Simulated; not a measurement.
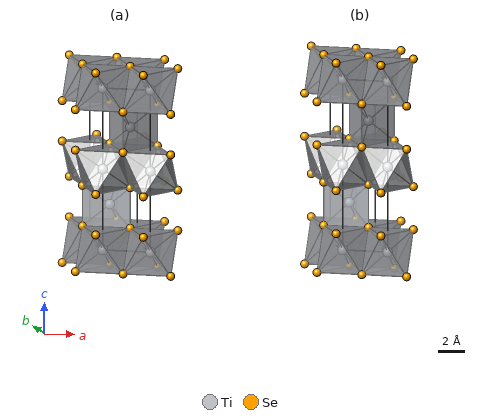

The structure of solid TiSe (a generated structure, set up in P6_3/mmc) before (left) and after (right) a relaxation, at one scale.

Style: polyhedral. Shown: the cell of the calculation, slightly off an axis.

Case: stacking ABAC.

The calculation used DFT r2SCAN, scalar-relativistic, plane waves, PAW. Set-up: plane-wave cutoff 500 eV; k-point mesh 12 × 12 × 3; occupations gaussian; smearing width 0.1 eV; collinear spin; cell and atoms relaxed; force threshold 0.01 eV/Å; at most 45 steps.

Summarise the run.

Answer. The run was cut off at its time limit before the relaxation converged, so the last structure is only a point on the way. The largest moves relative to the cell, 0.015 Å, are those of Se atoms. Ti stays in place. The volume changes by −6.7 %, with a = b 3.789 → 3.566 Å (−5.9 %), c 12.701 → 13.383 Å (+5.4 %). Some distances before and after: Se–Ti 2.703 → 2.644 Å. Bond angles that change, for instance: Se–Ti–Se 71.9° → 78.7°, Se–Ti–Se 89.0° → 84.1°, Ti–Se–Ti 89.0° → 84.1°. The space group stays P6_3/mmc (No. 194). The energy falls by 52.1 meV per atom in 2 geometry steps. Largest force component: 0.33 eV/Å at the start, 0.33 eV/Å at the end. The pressure goes from −2.07 to 0.08 GPa.

The r2SCAN cell relaxation behind this (8 atoms in its input) was stopped at its time limit after 4.5 min of wall time on 2 threads of AMD EPYC 7R43 (Zen 3), with a peak memory of 1.4 GiB. Launch command: `dft run input.yaml --threads 2 --pin off --max-ram 4096MiB --backend cpu --events-out ev --progress --plain --runs-dir out`. The host was shared with other jobs. The program was a development build.
